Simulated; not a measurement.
## Run report: Al32As, geometry relaxation (part 3 of 3)

Al32As (defect cell, 33 atoms in the cell); DFT PBE, scalar-relativistic, plane waves, PAW, PAW set soft_1, no spin polarisation; cutoff 420 eV, 2×2×2 k-mesh, Fermi–Dirac smearing of 0.05 eV. It belongs to a series of runs on one base structure; here: start relaxed.

Trajectory as extended XYZ, continued
```
33
Lattice="8.1000 0.0000 0.0000 0.0000 8.1000 0.0000 0.0000 0.0000 8.1000" Properties=species:S:1:pos:R:3:forces:R:3 step=2 energy=-22052.27966
Al    4.0501    0.0003   -0.0103    0.0031   0.0265  -0.3032
Al    6.0825    2.0172   -0.0076    0.1384  -0.1534  -0.1412
Al    6.0853    0.0003    2.0249    0.3004   0.0259  -0.0017
Al    0.0001    0.0001    0.0052    0.0000   0.0001   0.1026
Al    2.0179    2.0178   -0.0069   -0.1420  -0.1463  -0.1331
Al    4.0466    4.0439   -0.1882   -0.0339  -0.0602  -3.6532
Al    6.0837    6.0836   -0.0088    0.1503   0.1460  -0.1529
Al    2.0146    0.0004    2.0250   -0.3134   0.0283  -0.0017
Al    4.0471    1.8683    2.0264   -0.0329  -3.5306   0.0204
Al    6.2655    4.0437    2.0268    3.7354  -0.0618   0.0216
Al    4.0501    0.0003    4.0604    0.0031   0.0277   0.3100
Al    6.0822    2.0175    4.0574    0.1335  -0.1492   0.1424
Al    6.0697    0.0001    6.0750   -0.1036   0.0001  -0.0002
Al    0.0002    4.0502   -0.0105    0.0150   0.0055  -0.3100
Al    2.0167    6.0829   -0.0081   -0.1545   0.1394  -0.1468
Al    0.0002    2.0144    2.0250    0.0166  -0.3260  -0.0018
Al    1.8561    4.0446    2.0266   -3.5337  -0.0583   0.0204
Al    4.0463    6.2699    2.0269   -0.0366   3.8997   0.0226
Al    0.0000    0.0001    4.0451   -0.0001  -0.0001  -0.0996
Al    2.0182    2.0182    4.0567   -0.1370  -0.1414   0.1341
Al    4.0468    4.0443    4.2282   -0.0322  -0.0571   3.4861
Al    6.0833    6.0832    4.0585    0.1465   0.1420   0.1544
Al    2.0298    0.0001    6.0750    0.0991  -0.0001  -0.0001
Al    4.0501    2.0143    6.0749    0.0032  -0.3330  -0.0075
Al    6.0855    4.0502    6.0749    0.3137   0.0055  -0.0065
Al    0.0002    6.0854    2.0249    0.0142   0.3025  -0.0017
Al    0.0002    4.0501    4.0605    0.0157   0.0055   0.3169
Al    2.0171    6.0825    4.0579   -0.1506   0.1349   0.1481
Al    0.0000    2.0296    6.0750   -0.0002   0.0975  -0.0001
Al    2.0143    4.0501    6.0749   -0.3272   0.0056  -0.0072
Al    4.0501    6.0855    6.0749    0.0030   0.3090  -0.0063
Al    0.0001    6.0694    6.0750    0.0001  -0.1056  -0.0003
As    4.0699    4.0854    2.0134   -0.0935  -0.1787   0.0955
33
Lattice="8.1000 0.0000 0.0000 0.0000 8.1000 0.0000 0.0000 0.0000 8.1000" Properties=species:S:1:pos:R:3:forces:R:3 step=3 energy=-22054.55908
Al    4.0511    0.0031   -0.0890   -0.0045  -0.0115   0.1393
Al    6.1156    1.9822   -0.0409   -0.1064   0.1263   0.1092
Al    6.1644    0.0031    2.0246   -0.1372  -0.0112   0.0015
Al   -0.0001   -0.0001   -0.0045    0.0019   0.0031  -0.0967
Al    1.9841    1.9834   -0.0394    0.1173   0.1238   0.1059
Al    4.0496    4.0492   -0.3387   -0.0190  -0.0332  -1.2889
Al    6.1175    6.1171   -0.0427   -0.1087  -0.1044   0.1113
Al    1.9352    0.0028    2.0245    0.1449  -0.0123   0.0018
Al    4.0489    1.6974    2.0263   -0.0152  -1.0967   0.0076
Al    6.4147    4.0494    2.0260    1.3235  -0.0346   0.0101
Al    4.0511    0.0029    4.1398   -0.0048  -0.0121  -0.1430
Al    6.1148    1.9828    4.0910   -0.1047   0.1253  -0.1141
Al    6.0798   -0.0002    6.0751    0.0974   0.0033  -0.0003
Al    0.0016    4.0519   -0.0896   -0.0060  -0.0080   0.1444
Al    1.9820    6.1161   -0.0418    0.1212  -0.1036   0.1109
Al    0.0014    1.9341    2.0245   -0.0067   0.1535   0.0018
Al    1.6940    4.0483    2.0262   -1.1590  -0.0286   0.0083
Al    4.0500    6.4181    2.0259   -0.0211   1.3868   0.0107
Al    0.0000    0.0000    4.0545    0.0018   0.0028   0.0961
Al    1.9849    1.9841    4.0895    0.1153   0.1220  -0.1103
Al    4.0493    4.0487    4.3815   -0.0174  -0.0303   1.2045
Al    6.1170    6.1165    4.0929   -0.1085  -0.1041  -0.1170
Al    2.0208    0.0000    6.0750   -0.0969   0.0027  -0.0002
Al    4.0511    1.9336    6.0740   -0.0051   0.1587   0.0037
Al    6.1656    4.0519    6.0739   -0.1476  -0.0080   0.0033
Al    0.0018    6.1652    2.0246   -0.0056  -0.1396   0.0015
Al    0.0016    4.0519    4.1404   -0.0064  -0.0084  -0.1482
Al    1.9826    6.1153    4.0919    0.1206  -0.1024  -0.1160
Al    0.0001    2.0210    6.0750    0.0015  -0.0971  -0.0001
Al    1.9341    4.0520    6.0739    0.1554  -0.0087   0.0036
Al    4.0510    6.1657    6.0738   -0.0044  -0.1449   0.0031
Al   -0.0002    6.0801    6.0751    0.0022   0.0980  -0.0004
As    4.0648    4.0762    2.0156   -0.1176  -0.2064   0.0566
33
Lattice="8.1000 0.0000 0.0000 0.0000 8.1000 0.0000 0.0000 0.0000 8.1000" Properties=species:S:1:pos:R:3:forces:R:3 step=4 energy=-22054.97759
Al    4.0511    0.0028   -0.1160   -0.0003  -0.0021   0.0954
Al    6.0899    2.0121   -0.0146   -0.0001   0.0002   0.0000
Al    6.1913    0.0028    2.0244   -0.0954  -0.0021   0.0003
Al    0.0004    0.0008   -0.0280    0.0004   0.0008  -0.0302
Al    2.0115    2.0121   -0.0145   -0.0006  -0.0005  -0.0006
Al    4.0489    4.0480   -0.4477    0.0010   0.0019  -0.0843
Al    6.0900    6.0905   -0.0146   -0.0012  -0.0013   0.0012
Al    1.9086    0.0027    2.0244    0.0955  -0.0020   0.0003
Al    4.0488    1.5883    2.0263    0.0011  -0.0714  -0.0011
Al    6.5237    4.0480    2.0262    0.0860   0.0018  -0.0010
Al    4.0511    0.0028    4.1666   -0.0003  -0.0021  -0.0955
Al    6.0900    2.0121    4.0639    0.0005  -0.0004   0.0004
Al    6.1034    0.0008    6.0749    0.0302   0.0008  -0.0003
Al    0.0016    4.0519   -0.1160   -0.0012  -0.0005   0.0955
Al    2.0115    6.0905   -0.0146    0.0007  -0.0007   0.0006
Al    0.0015    1.9086    2.0244   -0.0011   0.0955   0.0003
Al    1.5850    4.0479    2.0263   -0.0750   0.0020  -0.0010
Al    4.0489    6.5270    2.0262    0.0010   0.0908  -0.0010
Al    0.0004    0.0007    4.0775    0.0005   0.0008   0.0297
Al    2.0115    2.0120    4.0639   -0.0011  -0.0010   0.0010
Al    4.0488    4.0480    4.4910    0.0011   0.0020   0.0767
Al    6.0900    6.0906    4.0639   -0.0007  -0.0007  -0.0008
Al    1.9979    0.0007    6.0749   -0.0296   0.0008  -0.0003
Al    4.0511    1.9086    6.0740   -0.0003   0.0955   0.0010
Al    6.1913    4.0519    6.0740   -0.0955  -0.0006   0.0010
Al    0.0016    6.1913    2.0244   -0.0012  -0.0954   0.0003
Al    0.0016    4.0519    4.1667   -0.0012  -0.0005  -0.0955
Al    2.0115    6.0905    4.0639    0.0001  -0.0001  -0.0001
Al    0.0004    1.9983    6.0749    0.0004  -0.0293  -0.0003
Al    1.9086    4.0519    6.0740    0.0956  -0.0005   0.0010
Al    4.0511    6.1913    6.0740   -0.0004  -0.0955   0.0010
Al    0.0004    6.1039    6.0749    0.0005   0.0303  -0.0003
As    4.0572    4.0628    2.0194   -0.0095  -0.0167   0.0066
33
Lattice="8.1000 0.0000 0.0000 0.0000 8.1000 0.0000 0.0000 0.0000 8.1000" Properties=species:S:1:pos:R:3:forces:R:3 step=5 energy=-22054.98295
Al    4.0509    0.0020   -0.1096   -0.0001   0.0000   0.0061
Al    6.0903    2.0120   -0.0149    0.0023  -0.0018  -0.0022
Al    6.1850    0.0020    2.0245   -0.0061   0.0000   0.0000
Al    0.0008    0.0014   -0.0285    0.0001   0.0001  -0.0055
Al    2.0113    2.0120   -0.0149   -0.0020  -0.0018  -0.0023
Al    4.0505    4.0509   -0.4492    0.0001   0.0002  -0.0068
Al    6.0903    6.0909   -0.0148    0.0021   0.0022  -0.0020
Al    1.9165    0.0020    2.0245    0.0063   0.0000   0.0000
Al    4.0505    1.5806    2.0249    0.0001  -0.0099  -0.0001
Al    6.5248    4.0509    2.0249    0.0064   0.0002  -0.0001
Al    4.0509    0.0020    4.1589   -0.0001   0.0000  -0.0062
Al    6.0903    2.0120    4.0641    0.0023  -0.0018   0.0020
Al    6.1039    0.0014    6.0746    0.0055   0.0001   0.0000
Al    0.0011    4.0516   -0.1096    0.0000  -0.0001   0.0061
Al    2.0114    6.0909   -0.0149   -0.0019   0.0023  -0.0021
Al    0.0011    1.9170    2.0245    0.0000   0.0063   0.0000
Al    1.5791    4.0509    2.0249   -0.0088   0.0001  -0.0001
Al    4.0505    6.5263    2.0249    0.0002   0.0056  -0.0001
Al    0.0008    0.0014    4.0776    0.0001   0.0002   0.0055
Al    2.0113    2.0120    4.0641   -0.0020  -0.0019   0.0021
Al    4.0505    4.0509    4.4966    0.0001   0.0002   0.0081
Al    6.0903    6.0909    4.0640    0.0021   0.0022   0.0019
Al    1.9978    0.0014    6.0746   -0.0055   0.0002  -0.0001
Al    4.0509    1.9170    6.0744   -0.0001   0.0063   0.0000
Al    6.1850    4.0516    6.0744   -0.0062  -0.0001   0.0000
Al    0.0011    6.1855    2.0245    0.0000  -0.0061   0.0000
Al    0.0011    4.0516    4.1590    0.0000  -0.0001  -0.0062
Al    2.0114    6.0910    4.0641   -0.0019   0.0024   0.0020
Al    0.0008    1.9984    6.0746    0.0001  -0.0056  -0.0001
Al    1.9164    4.0516    6.0744    0.0063  -0.0001   0.0000
Al    4.0509    6.1856    6.0744   -0.0001  -0.0061   0.0000
Al    0.0008    6.1045    6.0746    0.0000   0.0055   0.0000
As    4.0523    4.0541    2.0233    0.0006   0.0011   0.0000
```

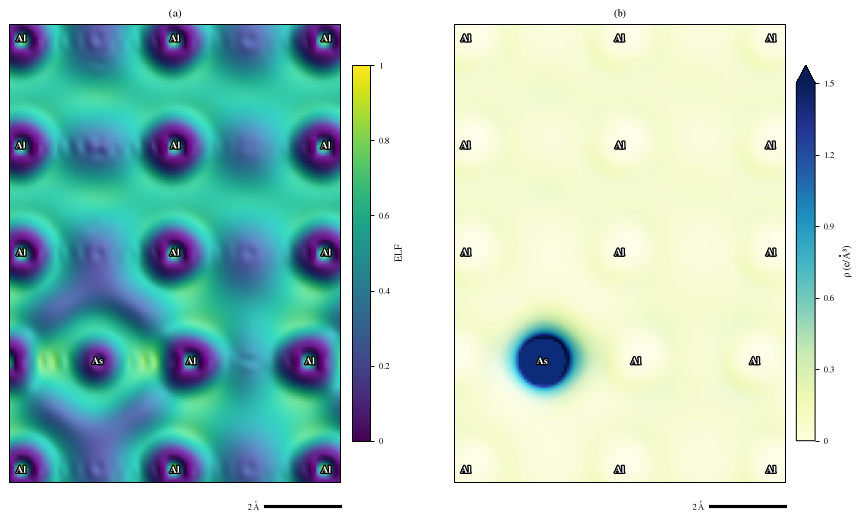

**Figure 1.** (a) ELF; (b) valence electron density on the (011) plane of the calculation cell. The section cuts through Al and As sites. Al–As (2.47 Å): ρ at the midpoint is about 0.4 e/Å³; the ELF peaks at about 0.80 between the atoms, which marks a shared electron pair. Al–Al (2.84 Å): the density is about 0.21 e/Å³ at the midpoint; the ELF peaks at about 0.65 between the atoms. Al–Al (2.92 Å): ρ at the midpoint is about 0.2 e/Å³; the ELF is about 0.65 at the midpoint. Away from the nuclei the density in this plane falls to 0.1 e/Å³ at its lowest. The fields are those of the smooth PAW valence density.

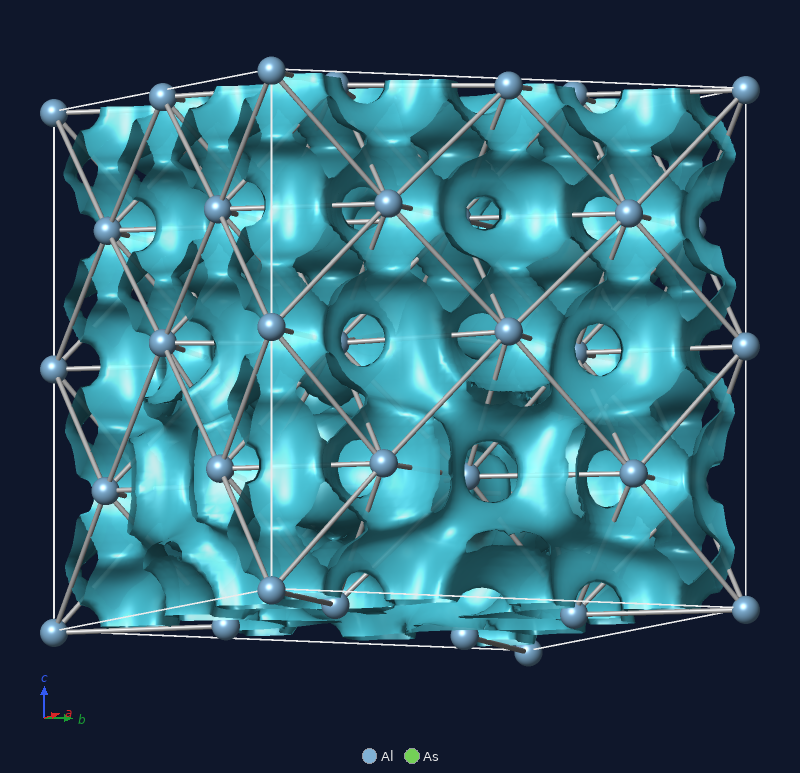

**Figure 2.** Isosurface of the ELF at 0.55 (cyan), seen at an oblique angle. Only the valence region is drawn (cores and ρ < 0.01 e/Å³ removed). Sticks mark near contacts. The outline is the calculation cell. Values along some short contacts: Al–As (2.47 Å): the ELF peaks at about 0.80 between the atoms, as expected for localised, shared-pair bonding. Al–Al (2.65 Å): the ELF peaks at about 0.70 between the atoms.

Results in brief

| quantity | value |
| --- | --- |
| outcome | converged |
| electrons treated | 111 |
| free energy | −22054.9830 eV |
| Fermi energy | 8.359 eV |
| final volume | 531.44 Å³ |
| largest force (length of the vector) at the end | 0.010 eV/Å |
| hardware | 2 threads of Intel Xeon @ 2.50GHz (Skylake/Cascade Lake), 32 GiB of memory available, shared host |
| wall time | 50 s (CPU time 99 s) |
| peak memory | 1.1 GiB |

The input asks for low accuracy.
